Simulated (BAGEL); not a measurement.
# C3H3FO (SMILES F/C=C1\CO1) at B3LYP/6-31G(d) (density fitting with qzvpp-jkfit, spherical functions)

Aim: the energy change on altering one bond length of C3H3FO at B3LYP/6-31G* (density fitting with qzvpp-jkfit, spherical functions), from 2 runs. 

Program for the calculation: BAGEL 1.2.2.

3 further runs of the same task are left out: 2 that didn't finish, 1 set aside as unsound or not needed.

## (1) Starting point

The species is C3H3FO (8 atoms), meant as a singlet with charge 0. SMILES: `F/C=C1\CO1`. Geometry: relaxed at GFN2-xTB.

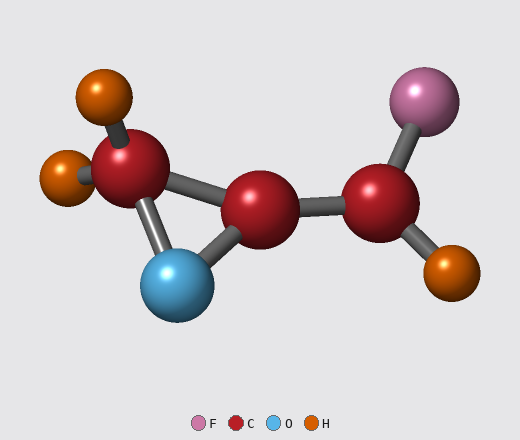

The structure, seen from a chosen angle (fluorine pink, carbon red, oxygen blue, hydrogen orange).

## (2) A single-point energy at B3LYP/6-31G(d) (density fitting with qzvpp-jkfit, spherical functions)

Contents of calc.json:

```json
{ "bagel" : [

{
  "title" : "molecule",
  "basis" : "6-31gs.json",
  "df_basis" : "qzvpp-jkfit",
  "angstrom" : "true",
  "geometry" : [
    { "atom" : "F", "xyz" : [   -0.528810,    0.703620,    2.084190 ] },
    { "atom" : "C", "xyz" : [   -0.204900,    1.107630,    0.838230 ] },
    { "atom" : "C", "xyz" : [    0.028820,    0.231420,   -0.103600 ] },
    { "atom" : "C", "xyz" : [    0.165950,   -1.076450,   -0.685450 ] },
    { "atom" : "O", "xyz" : [    0.361730,    0.147350,   -1.401700 ] },
    { "atom" : "H", "xyz" : [   -0.167420,    2.178800,    0.730700 ] },
    { "atom" : "H", "xyz" : [    1.063180,   -1.654640,   -0.502120 ] },
    { "atom" : "H", "xyz" : [   -0.718550,   -1.637730,   -0.960260 ] }
  ]
},
{
  "title" : "ks",
  "xc_func" : "b3lyp"
},
{
  "title" : "print",
  "file" : "orbitals.molden",
  "orbitals" : "true"
}

]}
```

The basis set 6-31G* is read from a file made from the Basis Set Exchange's data (not shown).

Started as:

```bash
$ BAGEL_NUM_THREADS=1 BAGEL calc.json > calc.out
```

Output:

```text
* using 1 threads per process

  ===============================================================
  ===============================================================

  *** Geometry ***

  { "atom" : "F", "xyz" : [     -0.999306,      1.329649,      3.938548 ] },
  { "atom" : "C", "xyz" : [     -0.387205,      2.093117,      1.584025 ] },
  { "atom" : "C", "xyz" : [      0.054462,      0.437320,     -0.195776 ] },
  { "atom" : "C", "xyz" : [      0.313600,     -2.034196,     -1.295313 ] },
  { "atom" : "O", "xyz" : [      0.683571,      0.278451,     -2.648829 ] },
  { "atom" : "H", "xyz" : [     -0.316378,      4.117335,      1.380823 ] },
  { "atom" : "H", "xyz" : [      2.009119,     -3.126816,     -0.948869 ] },
  { "atom" : "H", "xyz" : [     -1.357863,     -3.094861,     -1.814628 ] },

  Number of auxiliary basis functions:      433

  Since a DF basis is specified, we compute 2- and 3-index integrals:
    o Being stored without compression. Storage requirement is 0.020 GB

  Number of basis functions:       76
  Number of electrons      :       38

    * METHOD: MOLECULE                             0.30

  *** Kohn-Sham DFT ***

    * Removing 15171 points whose weight is below 1.00e-10
    * Grid points: 104077

  === Nuclear Repulsion ===
   160.9916967920

       - DIIS with orbital gradients will be used.

  === KS iteration (b3lyp / 6-31gs.json) ===
      0       -261.32051414          0.14492150           0.44
      1       -237.17640157          0.21739344           0.42
      2       -263.79418113          0.16046778           0.42
      3       -290.15282187          0.04921950           0.42
      4       -290.62883723          0.03440367           0.43
      5       -290.99189827          0.01520385           0.42
      6       -291.03263914          0.01048056           0.43
      7       -291.07009970          0.00380296           0.42
      8       -291.07465009          0.00171513           0.42
      9       -291.07571895          0.00055418           0.42
     10       -291.07583954          0.00005895           0.42
     11       -291.07584014          0.00003951           0.42
     12       -291.07584043          0.00002214           0.42
     13       -291.07584060          0.00000796           0.42
     14       -291.07584062          0.00000269           0.42
     15       -291.07584062          0.00000274           0.42
     16       -291.07584063          0.00000048           0.42
     17       -291.07584063          0.00000030           0.42
     18       -291.07584063          0.00000015           0.43
     19       -291.07584063          0.00000005           0.42
     20       -291.07584063          0.00000003           0.42
     21       -291.07584063          0.00000002           0.42
     22       -291.07584063          0.00000000           0.42
    * SCF iteration converged.

    * Permanent dipole moment:
           (   -0.033554,     0.376514,     0.145172) a.u.

    * METHOD: KS                                  10.45

    * METHOD: PRINT                                0.03

  ===============================================================
```

Run time: 11 s. Hardware: 1 thread of Arm Neoverse N1, shared host; peak memory 0.38 GiB.

## (3) The distorted shape

Contents of job.json:

```json
{ "bagel" : [

{
  "title" : "molecule",
  "basis" : "6-31gs.json",
  "df_basis" : "qzvpp-jkfit",
  "angstrom" : "true",
  "geometry" : [
    { "atom" : "F", "xyz" : [      -0.917498,       0.218813,       3.579326 ] },
    { "atom" : "C", "xyz" : [      -0.204900,       1.107630,       0.838230 ] },
    { "atom" : "C", "xyz" : [       0.028820,       0.231420,      -0.103600 ] },
    { "atom" : "C", "xyz" : [       0.165950,      -1.076450,      -0.685450 ] },
    { "atom" : "O", "xyz" : [       0.361730,       0.147350,      -1.401700 ] },
    { "atom" : "H", "xyz" : [      -0.167420,       2.178800,       0.730700 ] },
    { "atom" : "H", "xyz" : [       1.063180,      -1.654640,      -0.502120 ] },
    { "atom" : "H", "xyz" : [      -0.718550,      -1.637730,      -0.960260 ] }
  ]
},

{
  "title" : "ks",
  "xc_func" : "b3lyp"
},

{
  "title" : "print",
  "file" : "orbitals.molden",
  "orbitals" : "true"
}

]}
```

The basis set 6-31G* is read from a file made from the Basis Set Exchange's data (not shown).

Started as:

```bash
$ BAGEL_NUM_THREADS=1 BAGEL job.json > job.out
```

Output:

```text
* using 1 threads per process

  ===============================================================
  ===============================================================

  *** Geometry ***

  { "atom" : "F", "xyz" : [     -1.733820,      0.413497,      6.763946 ] },
  { "atom" : "C", "xyz" : [     -0.387205,      2.093117,      1.584025 ] },
  { "atom" : "C", "xyz" : [      0.054462,      0.437320,     -0.195776 ] },
  { "atom" : "C", "xyz" : [      0.313600,     -2.034196,     -1.295313 ] },
  { "atom" : "O", "xyz" : [      0.683571,      0.278451,     -2.648829 ] },
  { "atom" : "H", "xyz" : [     -0.316378,      4.117335,      1.380823 ] },
  { "atom" : "H", "xyz" : [      2.009119,     -3.126816,     -0.948869 ] },
  { "atom" : "H", "xyz" : [     -1.357863,     -3.094861,     -1.814628 ] },

  Number of auxiliary basis functions:      433

  Since a DF basis is specified, we compute 2- and 3-index integrals:
    o Being stored without compression. Storage requirement is 0.020 GB

  Number of basis functions:       76
  Number of electrons      :       38

    * METHOD: MOLECULE                             0.30

  *** Kohn-Sham DFT ***

    * Removing 13775 points whose weight is below 1.00e-10
    * Grid points: 105473

  === Nuclear Repulsion ===
   137.7143715369

       - DIIS with orbital gradients will be used.

  === KS iteration (b3lyp / 6-31gs.json) ===
      0       -258.77360808          0.15861007           0.44
      1       -234.39034099          0.15468626           0.43
      2       -255.18313435          0.22116535           0.43
      3       -277.12869785          0.14407035           0.43
      4       -282.24628896          0.11375123           0.43
      5       -283.06085145          0.10873233           0.43
      6       -284.28308020          0.10960558           0.43
      7       -246.66505283          0.24584713           0.43
      8       -288.38822891          0.06742957           0.43
      9       -277.38886488          0.05803278           0.43
     10       -289.09079131          0.04769469           0.43
     11       -289.62257301          0.03835237           0.43
     12       -289.64004342          0.03733970           0.43
     13       -290.23875456          0.02713373           0.43
     14       -289.41503409          0.05300989           0.43
     15       -277.60663466          0.05183080           0.43
     16       -290.30070911          0.02661450           0.43
     17       -290.35598314          0.02485505           0.43
     18       -290.30470333          0.02588378           0.44
     19       -290.28773321          0.02604986           0.44
     20       -290.27021579          0.02680549           0.44
     21       -276.85543959          0.06112672           0.44
     22       -290.45023540          0.02102575           0.44
     23       -290.39906114          0.02427036           0.44
     24       -290.80754439          0.01073251           0.44
     25       -290.84303678          0.00536660           0.44
     26       -290.72799625          0.01613628           0.43
     27       -290.83246336          0.00762472           0.44
     28       -290.85679618          0.00127207           0.43
     29       -290.85732480          0.00061167           0.44
     30       -290.85749397          0.00016904           0.44
     31       -290.85750252          0.00007529           0.42
     32       -290.85750488          0.00004205           0.43
     33       -290.85750567          0.00001339           0.44
     34       -290.85750570          0.00001037           0.44
     35       -290.85750574          0.00000709           0.44
     36       -290.85750577          0.00000150           0.45
     37       -290.85750578          0.00000181           0.45
     38       -290.85750578          0.00000104           0.45
     39       -290.85750578          0.00000080           0.44
     40       -290.85750578          0.00000054           0.44
     41       -290.85750578          0.00000034           0.45
     42       -290.85750578          0.00000048           0.46
     43       -290.85750578          0.00000011           0.44
     44       -290.85750578          0.00000024           0.45
     45       -290.85750578          0.00000007           0.45
     46       -290.85750578          0.00000002           0.45
     47       -290.85750578          0.00000003           0.45
     48       -290.85750578          0.00000002           0.44
     49       -290.85750578          0.00000001           0.44
     50       -290.85750578          0.00000002           0.43
     51       -290.85750578          0.00000002           0.44
     52       -290.85750578          0.00000000           0.44
    * SCF iteration converged.

    * Permanent dipole moment:
           (   -0.511643,     0.327271,     2.004621) a.u.

    * METHOD: KS                                  23.93

    * METHOD: PRINT                                0.03

  ===============================================================
```

It took 25 s on 1 thread of Arm Neoverse N1, shared host; peak memory 0.38 GiB.

## (4) What came out

At B3LYP/6-31G* (density fitting with qzvpp-jkfit, spherical functions):

| quantity | value |
| --- | --- |
| first shape: total energy | -291.07584 Eh |
| first shape: dipole moment | 1.03 D |
| first shape: HOMO energy | -6.32 eV |
| first shape: LUMO energy | 1.14 eV |
| first shape: HOMO–LUMO gap | 7.47 eV |
| distorted shape: total energy | -290.85751 Eh |
| distorted shape: dipole moment | 5.32 D |
| distorted shape: HOMO energy | -7.67 eV |
| distorted shape: LUMO energy | -5.62 eV |
| distorted shape: HOMO–LUMO gap | 2.05 eV |
| energy change with the F1–C2 bond stretched from 1.349 to 2.968 Å | 5.941 eV |

One bond (distorted shape) is far stretched, which a spin-restricted single reference describes badly; a broken-symmetry solution may lie lower. With the F1–C2 bond stretched from 1.349 to 2.968 Å the energy rises by 5.94 eV (137 kcal/mol). The first shape isn't relaxed at this level, so the change isn't measured from a minimum. A restricted reference can't describe the breaking bond well at this length.
